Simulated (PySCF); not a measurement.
```xyz
12
charge 0, multiplicity 1
C     1.9537    1.0098    0.0059
C     0.5094    0.2398   -0.0629
C     0.0400   -1.0602    0.0458
C    -1.4470   -0.5703    0.3085
C    -0.9025    0.7019   -0.3588
O    -1.4607    1.5396   -1.0097
H     2.7017    0.2075    0.0567
H     1.7243    1.7190    1.0431
H     2.0684    1.8508   -0.6472
H     0.3458   -2.0539    0.1018
H    -2.2713   -1.1579   -0.1504
H    -1.7682   -0.5369    1.3276
```

Geometry: a frame of a GFN2-xTB molecular-dynamics simulation, not a minimum.

Describe the molecule in this file.

Formula C5H6O. As SMILES it reads `CC1=CCC1=O`. Independent rings (smallest set): 1 of 4 members. Among its groups: ketone, alkene.

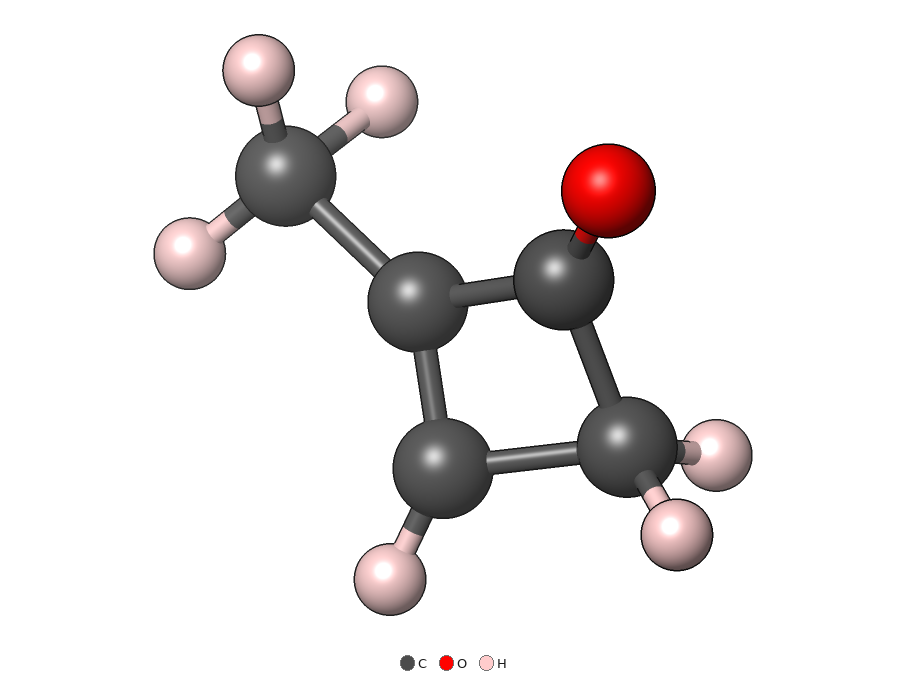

Cost: the PBE0/pcSseg-1 NMR shielding run behind this (12 atoms in its input) took 23 s of wall time on one thread (processor not recorded).
